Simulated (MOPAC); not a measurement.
## Frequency calculation of BPH₆ (part 1 of 2)

The run: frequency calculation of BPH₆, SMILES [BH3-][PH3+]. Method and program: AM1, closed shell (MOPAC 23.2.5).

The geometry was optimised with AM1.

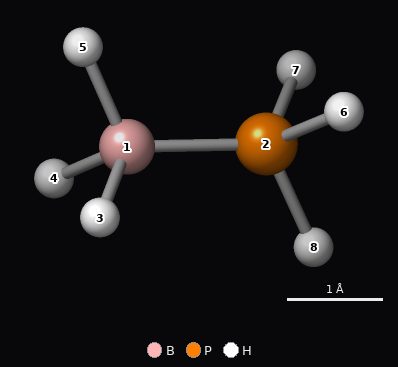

Figure 1. The structure (ball-and-stick view, seen at a tilt; atoms are numbered from 1 in the order of the input).

Input file (bh6p.mop)
```
AM1 FORCE THERMO THREADS=1 AUX(PRECISION=6)
BH6P

B -0.411628 1 0.162789 1 -0.672299 1
P 0.376542 1 -0.160766 1 0.585151 1
H -1.596109 1 0.322590 1 -0.520939 1
H -0.369222 1 -0.667331 1 -1.544368 1
H -0.084155 1 1.167140 1 -1.251503 1
H 0.336086 1 0.693523 1 1.509608 1
H 1.617470 1 -0.323167 1 0.444771 1
H 0.051408 1 -1.212118 1 1.197481 1
```

Command:
```bash
mopac bh6p.mop
```

Output
```
MOPAC v23.2.5
AM1 CALCULATION RESULTS

 *  AM1        - The AM1 Hamiltonian to be used
 *  FORCE      - FORCE CALCULATION SPECIFIED
 *  THREADS=1  - MULTI-THREADING NOT USED
 *  AUX        - OUTPUT AUXILIARY INFORMATION
 *  THERMO     - THERMODYNAMIC QUANTITIES TO BE CALCULATED
AM1 FORCE THERMO THREADS=1 AUX(PRECISION=6)
 BH6P

   ATOM   CHEMICAL          X               Y               Z
  NUMBER   SYMBOL      (ANGSTROMS)     (ANGSTROMS)     (ANGSTROMS)

     1       B         -0.41162800  *   0.16278900  *  -0.67229900  *
     2       P          0.37654200  *  -0.16076600  *   0.58515100  *
     3       H         -1.59610900  *   0.32259000  *  -0.52093900  *
     4       H         -0.36922200  *  -0.66733100  *  -1.54436800  *
     5       H         -0.08415500  *   1.16714000  *  -1.25150300  *
     6       H          0.33608600  *   0.69352300  *   1.50960800  *
     7       H          1.61747000  *  -0.32316700  *   0.44477100  *
     8       H          0.05140800  *  -1.21211800  *   1.19748100  *

          CARTESIAN COORDINATES

    NO.       ATOM           X           Y           Z

     1         B         -0.4116      0.1628     -0.6723
     2         P          0.3765     -0.1608      0.5852
     3         H         -1.5961      0.3226     -0.5209
     4         H         -0.3692     -0.6673     -1.5444
     5         H         -0.0842      1.1671     -1.2515
     6         H          0.3361      0.6935      1.5096
     7         H          1.6175     -0.3232      0.4448
     8         H          0.0514     -1.2121      1.1975

           Empirical Formula: H6 B P  =     8 atoms

      MOLECULAR POINT GROUP   :   C3v

      RHF CALCULATION, NO. OF DOUBLY OCCUPIED LEVELS = 7

          HEAT OF FORMATION =       7.334435 KCALS/MOLE

          CARTESIAN COORDINATE DERIVATIVES

   NUMBER  ATOM         X            Y            Z

     1       B     -0.013823     0.004986    -0.001830
     2       P      0.024013    -0.003956     0.011511
     3       H     -0.004704     0.002788     0.004438
     4       H      0.010288     0.010824    -0.017655
     5       H     -0.012661    -0.015433     0.008859
     6       H      0.005660     0.005734    -0.014000
     7       H     -0.001226     0.006711    -0.000710
     8       H     -0.007547    -0.011655     0.009387

 DIPOLE           X         Y         Z       TOTAL
 POINT-CHG.     4.836     0.000    -0.001     4.836
 HYBRID        -1.079    -0.000     0.000     1.079
 SUM            3.757     0.000    -0.000     3.757

          GRADIENT NORM =   0.05093

          MOLECULAR WEIGHT =   47.83

          ROTATIONAL CONSTANTS IN CM(-1)

          A =    2.27798685   B =    0.50961347   C =    0.50961114

           PRINCIPAL MOMENTS OF INERTIA IN UNITS OF 10**(-40)*GRAM-CM**2

          A =       12.2884   B =       54.9294   C =       54.9296

          ORIENTATION OF MOLECULE IN FORCE CALCULATION

    NO.       ATOM         X         Y         Z

     1          B      -1.0821    0.0000   -0.0000
     2          P       0.4368    0.0000   -0.0000
     3          H      -1.6054    1.0851   -0.0000
     4          H      -1.6052   -0.5425    0.9399
     5          H      -1.6056   -0.5428   -0.9395
     6          H       0.9992    0.5701   -0.9720
     7          H       0.9991   -1.1268   -0.0077
     8          H       0.9990    0.5566    0.9799

    FIRST DERIVATIVES WILL BE USED IN THE CALCULATION OF SECOND DERIVATIVES

          ESTIMATED TIME TO COMPLETE CALCULATION =        0.38 SECONDS

    FOR POINT-GROUP C3v  THERE ARE   6 UNIQUE SYMMETRY FUNCTIONS.

 STEP:   1 TIME =     0.01 SECS, INTEGRAL =      0.01 TIME LEFT: 172799.98
 STEP:   2 TIME =     0.01 SECS, INTEGRAL =      0.02 TIME LEFT: 172799.98
 STEP:   3 TIME =     0.01 SECS, INTEGRAL =      0.02 TIME LEFT: 172799.97
 STEP:   4 TIME =     0.01 SECS, INTEGRAL =      0.03 TIME LEFT: 172799.96
 STEP:   5 TIME =     0.00 SECS, INTEGRAL =      0.03 TIME LEFT: 172799.96
 STEP:   6 TIME =     0.01 SECS, INTEGRAL =      0.04 TIME LEFT: 172799.95
 STEP:   7 TIME =     0.00 SECS, INTEGRAL =      0.04 TIME LEFT: 172799.95
 STEP:   8 TIME =     0.00 SECS, INTEGRAL =      0.04 TIME LEFT: 172799.95
 STEP:   9 TIME =     0.00 SECS, INTEGRAL =      0.04 TIME LEFT: 172799.95
 STEP:  10                       INTEGRAL =      0.04 TIME LEFT: 172799.95
 STEP:  11                       INTEGRAL =      0.04 TIME LEFT: 172799.95
 STEP:  12                       INTEGRAL =      0.04 TIME LEFT: 172799.95
 STEP:  13                       INTEGRAL =      0.04 TIME LEFT: 172799.95
 STEP:  14                       INTEGRAL =      0.04 TIME LEFT: 172799.95
 STEP:  15                       INTEGRAL =      0.04 TIME LEFT: 172799.95
 STEP:  16 TIME =     0.01 SECS, INTEGRAL =      0.05 TIME LEFT: 172799.95
 STEP:  17 TIME =     0.00 SECS, INTEGRAL =      0.05 TIME LEFT: 172799.95
 STEP:  18 TIME =     0.01 SECS, INTEGRAL =      0.05 TIME LEFT: 172799.94
 STEP:  19                       INTEGRAL =      0.05 TIME LEFT: 172799.94
 STEP:  20                       INTEGRAL =      0.05 TIME LEFT: 172799.94
 STEP:  21                       INTEGRAL =      0.05 TIME LEFT: 172799.94
 STEP:  22                       INTEGRAL =      0.05 TIME LEFT: 172799.94
 STEP:  23                       INTEGRAL =      0.05 TIME LEFT: 172799.94
 STEP:  24                       INTEGRAL =      0.05 TIME LEFT: 172799.94

(To convert to Hartree/Bohr^2, multiply by (10^(-21) x N x a0^2)/(4.184 x 627.51) =  0.0642)

           FORCE MATRIX IN MILLIDYNES/ANGSTROM

                  B  1       P  2       H  3       H  4       H  5       H  6
 ------------------------------------------------------------------------------
     B    1  14.938344
     P    2   5.880502  14.933984
     H    3   5.303627   0.494997   5.904128
     H    4   5.303007   0.496283   0.406748   5.904128
     H    5   5.302773   0.496009   0.407138   0.407138   5.904128
     H    6   0.423939   3.945982   0.027398   0.039379   0.027252   4.154595
     H    7   0.424299   3.948515   0.039198   0.027263   0.027263   0.406303
     H    8   0.424736   3.947079   0.027173   0.027173   0.039198   0.406372

                  H  7       H  8
 ------------------------------
     H    7   4.154595
     H    8   0.406303   4.154595

          HEAT OF FORMATION =       7.334435 KCALS/MOLE

          ZERO POINT ENERGY      42.383 KCAL/MOL

           NORMAL COORDINATE ANALYSIS (Total motion = 1 Angstrom)

   Root No.       1         2         3         4         5         6         7         8

                 1 A2      1 E       1 E       2 E       2 E       1 A1      3 E       3 E

                 114.7     648.9     648.9     945.4     945.4    1056.7    1201.9    1201.9

           1    0.0000    0.0000   -0.0000   -0.0000   -0.0000    0.0908   -0.0000   -0.0000
           2   -0.0000    0.0175    0.0277    0.0549   -0.0060    0.0000    0.0187   -0.0448
           3   -0.0000    0.0271   -0.0179   -0.0056   -0.0586   -0.0000   -0.0451   -0.0185
           4   -0.0000    0.0000   -0.0000    0.0000    0.0000   -0.0446    0.0000    0.0000
           5    0.0000    0.0027    0.0043   -0.0245    0.0027   -0.0000   -0.0014    0.0032
           6    0.0000    0.0042   -0.0027    0.0025    0.0262    0.0000    0.0032    0.0013
           7   -0.0000   -0.1274   -0.2027   -0.1773    0.0198    0.2067    0.0473   -0.1136
           8    0.0000   -0.0500   -0.0797   -0.0377    0.0043    0.0520    0.0375   -0.0899
           9    0.1698   -0.0752    0.0493   -0.0016   -0.0178    0.0000    0.3669    0.1505
          10    0.0000   -0.1081    0.2141    0.1047    0.1542    0.2067   -0.1228    0.0161
          11   -0.1471   -0.0474   -0.0783    0.0006   -0.0253   -0.0260    0.0938    0.3320
          12   -0.0849   -0.0765    0.0518    0.0262    0.0231    0.0450   -0.0581    0.2064
          13   -0.0000    0.2354   -0.0114    0.0726   -0.1740    0.2067    0.0754    0.0975
          14    0.1470   -0.0498   -0.0768    0.0055    0.0249   -0.0260   -0.3024    0.1694
          15   -0.0849   -0.0780    0.0494   -0.0209    0.0284   -0.0450    0.1056   -0.1870
          16   -0.0000   -0.0782    0.1551   -0.1503   -0.2214   -0.0747   -0.0370    0.0049
          17   -0.1416   -0.0336   -0.0652    0.0485    0.0330    0.0041    0.0070   -0.0063
          18   -0.0818   -0.0631    0.0491   -0.0447   -0.0879   -0.0070   -0.0138   -0.0012
          19    0.0000   -0.0924   -0.1468    0.2546   -0.0284   -0.0747    0.0142   -0.0343
          20    0.0000   -0.0448   -0.0711    0.1065   -0.0119   -0.0081    0.0060   -0.0144
          21    0.1635   -0.0573    0.0377   -0.0026   -0.0258   -0.0000   -0.0057   -0.0023
          22   -0.0000    0.1706   -0.0084   -0.1043    0.2498   -0.0747    0.0228    0.0294
          23    0.1416   -0.0442   -0.0582    0.0411   -0.0432    0.0040   -0.0006   -0.0094
          24   -0.0818   -0.0699    0.0383    0.0266   -0.0958    0.0070   -0.0107   -0.0088

   Root No.       9        10        11        12        13        14        15        16

                 4 E       4 E       2 A1      3 A1      5 E       5 E       4 A1      6 E

                1244.4    1244.4    1246.9    1376.3    2644.4    2644.4    2684.0    3252.6

           1   -0.0000   -0.0000    0.1229    0.0084    0.0000    0.0000   -0.0048   -0.0000
           2   -0.0061    0.0109   -0.0000    0.0000   -0.0006    0.0002    0.0000   -0.0549
           3    0.0112    0.0059   -0.0000   -0.0000   -0.0002   -0.0006    0.0000   -0.0232
           4   -0.0000   -0.0000   -0.0203   -0.0310   -0.0000   -0.0000    0.0144    0.0000
           5    0.0112   -0.0200    0.0000   -0.0000   -0.0199    0.0031   -0.0000   -0.0006
           6   -0.0206   -0.0109   -0.0000    0.0000   -0.0030   -0.0211   -0.0000   -0.0002
           7    0.0142   -0.0253   -0.2073    0.0191    0.0024   -0.0003    0.0025   -0.2114
           8    0.0015   -0.0025   -0.1562    0.0051   -0.0030    0.0006    0.0017    0.4151
           9    0.0002    0.0001   -0.0000   -0.0005   -0.0002   -0.0005   -0.0010   -0.0050
          10   -0.0296    0.0007   -0.2073    0.0191   -0.0010    0.0024    0.0025    0.0282
          11    0.0015    0.0002    0.0781   -0.0022   -0.0009    0.0015    0.0001    0.0167
          12   -0.0025    0.0001   -0.1353    0.0047    0.0006   -0.0027    0.0020   -0.0544
          13    0.0154    0.0246   -0.2073    0.0191   -0.0015   -0.0021    0.0025    0.1831
          14   -0.0009   -0.0011    0.0781   -0.0030   -0.0013   -0.0009   -0.0017    0.1732
          15   -0.0012   -0.0022    0.1353   -0.0042   -0.0016   -0.0024   -0.0009    0.3153
          16   -0.1059    0.0026   -0.0245    0.2679    0.0803   -0.2163   -0.1326    0.0003
          17    0.0375    0.3758   -0.0044   -0.0684    0.0654   -0.2225   -0.1486   -0.0008
          18   -0.0431    0.2185    0.0076    0.1175   -0.1474    0.3711    0.2553   -0.0007
          19    0.0507   -0.0904   -0.0245    0.2679   -0.2170    0.0345   -0.1326   -0.0022
          20    0.0268   -0.0479    0.0088    0.1359    0.4339   -0.0692    0.2954    0.0019
          21    0.3928    0.2082    0.0000    0.0005   -0.0027   -0.0192    0.0011   -0.0004
          22    0.0552    0.0878   -0.0245    0.2679    0.1367    0.1819   -0.1326    0.0019
          23   -0.3454    0.1729   -0.0044   -0.0675    0.1243    0.1921   -0.1468    0.0003
          24    0.1656   -0.1536   -0.0077   -0.1180    0.2440    0.3087   -0.2563    0.0018

   Root No.      17        18

                 6 E       5 A1

                3252.6    3293.6

           1   -0.0000    0.0388
           2    0.0217   -0.0000
           3   -0.0512    0.0000
           4   -0.0000   -0.0003
           5    0.0002    0.0000
           6   -0.0005   -0.0000
           7    0.0835   -0.1347
           8   -0.1639    0.2886
           9   -0.0110   -0.0000
          10   -0.2126   -0.1346
          11   -0.2100   -0.1443
          12    0.3608    0.2499
          13    0.1291   -0.1347
          14    0.1350   -0.1443
          15    0.2148   -0.2499
          16   -0.0022   -0.0013
          17   -0.0011   -0.0007
          18    0.0016    0.0011
          19    0.0009   -0.0013
          20   -0.0008    0.0013
          21   -0.0009    0.0000
          22    0.0013   -0.0013
          23    0.0013   -0.0006
          24    0.0006   -0.0012

           MASS-WEIGHTED COORDINATE ANALYSIS (NORMAL COORDINATES)

   Root No.       1         2         3         4         5         6         7         8

                 1 A2      1 E       1 E       2 E       2 E       1 A1      3 E       3 E

                 114.7     648.9     648.9     945.4     945.4    1056.7    1201.9    1201.9

           1    0.0000    0.0000   -0.0000   -0.0000   -0.0000    0.5407   -0.0000   -0.0000
           2   -0.0000    0.1346    0.2084    0.3850   -0.0394    0.0000    0.1112   -0.2688
           3   -0.0000    0.2084   -0.1346   -0.0394   -0.3850   -0.0000   -0.2688   -0.1112
           4   -0.0000    0.0000   -0.0000    0.0000    0.0000   -0.4492    0.0000    0.0000
           5    0.0000    0.0349    0.0549   -0.2910    0.0298   -0.0000   -0.0136    0.0328
           6    0.0000    0.0549   -0.0349    0.0298    0.2910    0.0000    0.0328    0.0136
           7   -0.0000   -0.2994   -0.4661   -0.3798    0.0397    0.3756    0.0861   -0.2081
           8    0.0000   -0.1175   -0.1832   -0.0807    0.0087    0.0944    0.0682   -0.1648
           9    0.4159   -0.1767    0.1133   -0.0034   -0.0356    0.0000    0.6673    0.2758
          10    0.0000   -0.2539    0.4924    0.2243    0.3091    0.3756   -0.2233    0.0295
          11   -0.3602   -0.1115   -0.1801    0.0013   -0.0507   -0.0473    0.1705    0.6082
          12   -0.2079   -0.1798    0.1193    0.0561    0.0464    0.0818   -0.1057    0.3781
          13   -0.0000    0.5534   -0.0263    0.1555   -0.3488    0.3756    0.1372    0.1786
          14    0.3601   -0.1172   -0.1765    0.0118    0.0500   -0.0472   -0.5501    0.3104
          15   -0.2080   -0.1834    0.1136   -0.0447    0.0569   -0.0818    0.1922   -0.3425
          16   -0.0000   -0.1837    0.3568   -0.3220   -0.4438   -0.1357   -0.0673    0.0089
          17   -0.3468   -0.0789   -0.1498    0.1039    0.0662    0.0074    0.0128   -0.0115
          18   -0.2002   -0.1482    0.1130   -0.0957   -0.1762   -0.0127   -0.0252   -0.0023
          19    0.0000   -0.2172   -0.3375    0.5454   -0.0570   -0.1357    0.0259   -0.0628
          20    0.0000   -0.1052   -0.1634    0.2282   -0.0239   -0.0147    0.0108   -0.0263
          21    0.4005   -0.1346    0.0868   -0.0056   -0.0518   -0.0000   -0.0103   -0.0042
          22   -0.0000    0.4009   -0.0193   -0.2234    0.5008   -0.1357    0.0414    0.0538
          23    0.3468   -0.1038   -0.1338    0.0880   -0.0866    0.0073   -0.0010   -0.0172
          24   -0.2003   -0.1642    0.0882    0.0570   -0.1921    0.0128   -0.0195   -0.0161

   Root No.       9        10        11        12        13        14        15        16

                 4 E       4 E       2 A1      3 A1      5 E       5 E       4 A1      6 E

                1244.4    1244.4    1246.9    1376.3    2644.4    2644.4    2684.0    3252.6

           1   -0.0000   -0.0000    0.6541    0.0502    0.0000    0.0000   -0.0275   -0.0000
           2   -0.0339    0.0628   -0.0000    0.0000   -0.0030    0.0009    0.0000   -0.2768
           3    0.0627    0.0340   -0.0000   -0.0000   -0.0009   -0.0030    0.0000   -0.1171
           4   -0.0000   -0.0000   -0.1827   -0.3123   -0.0000   -0.0000    0.1405    0.0000
           5    0.1061   -0.1950    0.0000   -0.0000   -0.1807    0.0269   -0.0000   -0.0049
           6   -0.1950   -0.1062   -0.0000    0.0000   -0.0268   -0.1807   -0.0000   -0.0020
           7    0.0243   -0.0444   -0.3367    0.0348    0.0040   -0.0005    0.0044   -0.3253
           8    0.0025   -0.0043   -0.2538    0.0093   -0.0050    0.0010    0.0029    0.6389
           9    0.0004    0.0001   -0.0000   -0.0009   -0.0003   -0.0007   -0.0018   -0.0077
          10   -0.0507    0.0012   -0.3367    0.0348   -0.0016    0.0037    0.0044    0.0434
          11    0.0026    0.0003    0.1269   -0.0039   -0.0015    0.0023    0.0001    0.0258
          12   -0.0043    0.0002   -0.2198    0.0085    0.0010   -0.0042    0.0035   -0.0837
          13    0.0263    0.0433   -0.3367    0.0348   -0.0024   -0.0032    0.0044    0.2819
          14   -0.0015   -0.0019    0.1269   -0.0054   -0.0021   -0.0014   -0.0030    0.2666
          15   -0.0020   -0.0039    0.2198   -0.0077   -0.0026   -0.0036   -0.0016    0.4853
          16   -0.1811    0.0045   -0.0398    0.4874    0.1313   -0.3339   -0.2339    0.0005
          17    0.0641    0.6614   -0.0072   -0.1244    0.1070   -0.3434   -0.2622   -0.0012
          18   -0.0738    0.3846    0.0124    0.2137   -0.2410    0.5728    0.4505   -0.0011
          19    0.0867   -0.1591   -0.0398    0.4874   -0.3549    0.0532   -0.2340   -0.0034
          20    0.0459   -0.0842    0.0143    0.2473    0.7094   -0.1068    0.5213    0.0029
          21    0.6719    0.3665    0.0000    0.0009   -0.0044   -0.0296    0.0019   -0.0007
          22    0.0945    0.1546   -0.0398    0.4874    0.2235    0.2807   -0.2340    0.0029
          23   -0.5908    0.3043   -0.0071   -0.1229    0.2033    0.2966   -0.2590    0.0004
          24    0.2834   -0.2703   -0.0124   -0.2146    0.3991    0.4765   -0.4524    0.0027

   Root No.      17        18

                 6 E       5 A1

                3252.6    3293.6
```

Timing: the MOPAC run behind this (8 atoms in its input) took 0.14 s on one thread of AMD EPYC 7R43 (Zen 3). The host was shared with other jobs, which can slow a run.
